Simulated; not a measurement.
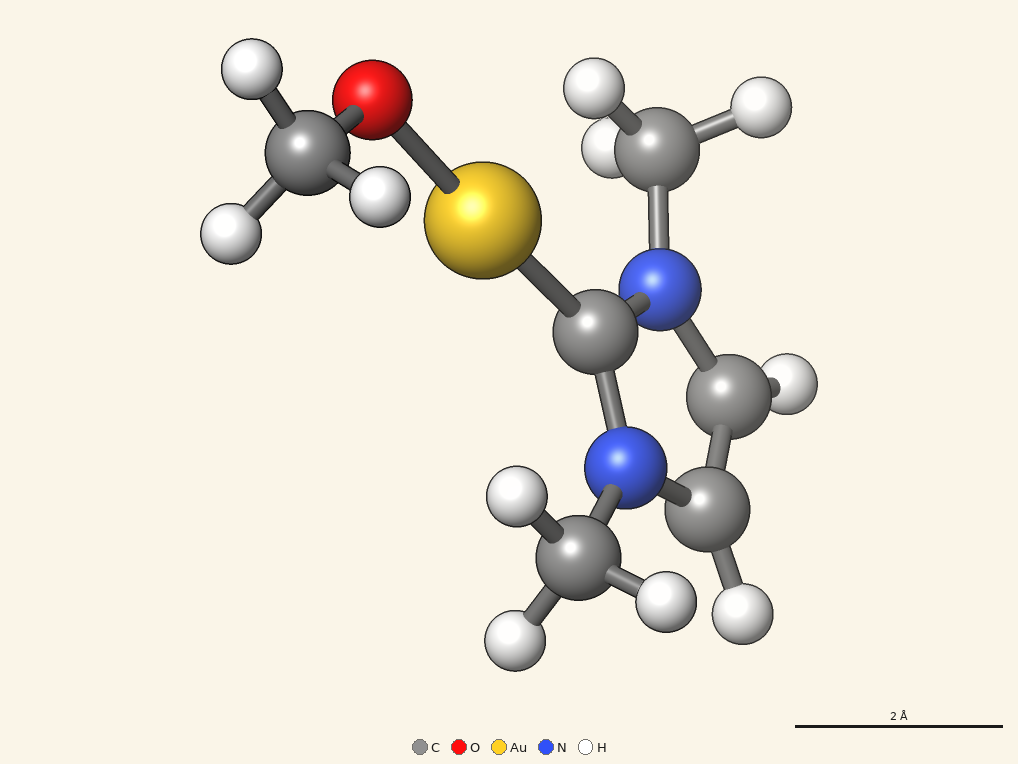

The structure as it stands in the input.

Input:

```yaml
crystal:
  periodic: [false, false, false]
  atoms:
    - {symbol: C, position_ang: [1.478064, -3.583324, -1.745096]}
    - {symbol: O, position_ang: [2.053448, -2.519902, -1.060550]}
    - {symbol: Au, position_ang: [0.944185, -1.026698, -0.414911]}
    - {symbol: C, position_ang: [-0.073711, 0.512639, 0.271936]}
    - {symbol: N, position_ang: [-1.401418, 0.747935, 0.161370]}
    - {symbol: C, position_ang: [-2.333268, -0.128903, -0.507265]}
    - {symbol: C, position_ang: [-1.747476, 1.930621, 0.770199]}
    - {symbol: C, position_ang: [-0.611349, 2.452707, 1.275927]}
    - {symbol: N, position_ang: [0.399285, 1.575321, 0.963137]}
    - {symbol: C, position_ang: [1.784796, 1.764262, 1.323494]}
    - {symbol: H, position_ang: [0.982393, -3.285576, -2.684649]}
    - {symbol: H, position_ang: [2.264451, -4.303177, -2.016012]}
    - {symbol: H, position_ang: [0.731358, -4.136826, -1.150851]}
    - {symbol: H, position_ang: [-1.774213, -0.977808, -0.896272]}
    - {symbol: H, position_ang: [-3.089730, -0.484661, 0.194255]}
    - {symbol: H, position_ang: [-2.819438, 0.393491, -1.332845]}
    - {symbol: H, position_ang: [-2.760050, 2.295700, 0.791809]}
    - {symbol: H, position_ang: [-0.438759, 3.362674, 1.824816]}
    - {symbol: H, position_ang: [2.348899, 0.909794, 0.954448]}
    - {symbol: H, position_ang: [2.173667, 2.676999, 0.869022]}
    - {symbol: H, position_ang: [1.888868, 1.824711, 2.408046]}
basis:
  gaussian: {orbitals: def2-SVP}
hamiltonian: {xc: {name: PBE}, dispersion: d4}
md: {timestep: 0.5 fs, n_steps: 50, ensemble: nve, temperature: 500, initial_velocities: maxwell_boltzmann, seed: 84}
```

Command:

```sh
dft run in.yaml --threads 4 --pin off --events-out ev --progress --plain --max-ram 46080MiB --backend cuda --devices 0, --max-vram 37GiB
```

Result (its end):

```
mean field -15100.25470953 eV, -554.9241252550 hartree, gradient 2.0e-5 eV, S^2 0.000000; 1 other end points of the search recorded, 0 dependent functions left out
the calculation of the forces begins
reference -15100.25476556 eV, -554.9241273139 hartree; 44, 44 occupied and 169, 169 virtual orbitals, 2393 factors
md step    50: t =    25.00 fs  T =   286.8 K  F+E_penalty+E_count = -15100.85550838 eV  E_kin = 0.704356 eV  conserved = -15100.15115222 eV  (36 SCF iters, 3 dispersion substeps)
Total energy: -15100.85556440 eV, -554.9462062643 hartree
Atom 0 at     1.436063    -3.598193    -1.817129 Å, force     1.343408     0.936720     0.766292 eV/Å
Atom 1 at     2.042742    -2.542951    -1.101641 Å, force     0.404712    -0.323424     0.109428 eV/Å
Atom 2 at     0.963889    -1.018066    -0.400391 Å, force    -0.751301    -0.071992    -0.171041 eV/Å
Atom 3 at    -0.137046     0.521397     0.280598 Å, force     1.331350    -1.666361    -0.609385 eV/Å
Atom 4 at    -1.475943     0.740424     0.110154 Å, force     1.265614     0.775492     0.112753 eV/Å
Atom 5 at    -2.455581    -0.189121    -0.487981 Å, force     1.164417     1.308235     2.927660 eV/Å
Atom 6 at    -1.738334     1.966099     0.705106 Å, force    -3.329150     0.315158    -0.653378 eV/Å
Atom 7 at    -0.619020     2.470895     1.260070 Å, force     0.366094     0.507734     0.480258 eV/Å
Atom 8 at     0.380295     1.570827     0.986929 Å, force     1.141699    -0.370946     0.402843 eV/Å
Atom 9 at     1.838392     1.696139     1.312190 Å, force    -0.775302     1.035422     0.069815 eV/Å
Atom 10 at     1.085943    -3.259115    -2.764240 Å, force    -0.699257     0.437240    -1.750305 eV/Å
Atom 11 at     2.118433    -4.443363    -2.037014 Å, force     0.522599    -0.035077     0.176536 eV/Å
Atom 12 at     0.601370    -4.021974    -1.307489 Å, force    -1.445841    -0.802281     0.861790 eV/Å
Atom 13 at    -1.950278    -1.095682    -0.690236 Å, force     0.810405    -1.574347    -0.244576 eV/Å
Atom 14 at    -3.169720    -0.290047     0.330088 Å, force    -0.828723    -0.536142    -0.064962 eV/Å
Atom 15 at    -2.871150     0.193455    -1.362111 Å, force    -1.098804     1.058119    -2.061667 eV/Å
Atom 16 at    -2.776591     2.403324     0.622085 Å, force     0.973958    -0.319154     0.327056 eV/Å
Atom 17 at    -0.499617     3.345262     1.896510 Å, force     0.128857     0.288580    -0.041489 eV/Å
Atom 18 at     2.334944     0.877573     0.780005 Å, force     0.238099    -0.285879    -0.052278 eV/Å
Atom 19 at     2.196389     2.678402     0.902701 Å, force    -0.105461    -0.415194     0.063164 eV/Å
Atom 20 at     2.113364     1.696050     2.412055 Å, force    -0.657372    -0.261902    -0.648514 eV/Å
Dipole moment:    -1.058991     1.272550     0.541196 e Å
```

Self-consistency was reached.

Timing: the run behind this (21 atoms in its input) needed 72 s of wall time on one NVIDIA H100 GPU, with 4 threads of AMD EPYC 7R13. The host and GPU were shared, so the time is rough. The program was a development build.
